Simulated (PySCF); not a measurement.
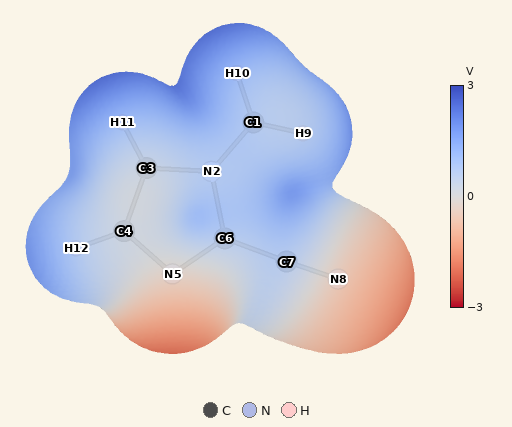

C5H4N3 (SMILES [CH2]n1ccnc1C#N) (doublet). The electrostatic potential painted on the density surface at 0.004 e/bohr³, seen at a tilt; red is negative and blue positive.

Geometry: GFN2-xTB.

Level of theory: UKS B3LYP, pcH-1 on C H N, non-relativistic, mean-field spin-orbit, GIAO (PySCF 2.14.0, density-fitted response routines).

```xyz
12

C    -1.1220   -1.3180    0.0854
N    -0.1260   -0.4411    0.0022
C     1.2163   -0.6896   -0.1342
C     1.8402    0.5295   -0.1738
N     0.9399    1.5327   -0.0675
C    -0.2369    0.9561    0.0376
C    -1.4700    1.5992    0.1691
N    -2.4986    2.0992    0.2787
H    -2.1277   -0.9595    0.1918
H    -0.9037   -2.3677    0.0464
H     1.6042   -1.6853   -0.1889
H     2.8854    0.7438   -0.2729
```

Which sites attract a positive test charge, and which a negative one?

Answer. A positive charge is drawn to the negative regions and a negative charge to the positive ones. The most negative region (about −2.0 V) lies over N5, the most positive (about +2.4 V) over C3, H10 and H11. N5 is a likely acceptor of a hydrogen bond.

Cost: the PySCF run behind this (12 atoms in its input) took 70 s of wall time on one thread of Arm Neoverse N1, with a peak memory of 0.87 GiB. The host was shared with other jobs, which can slow a run.
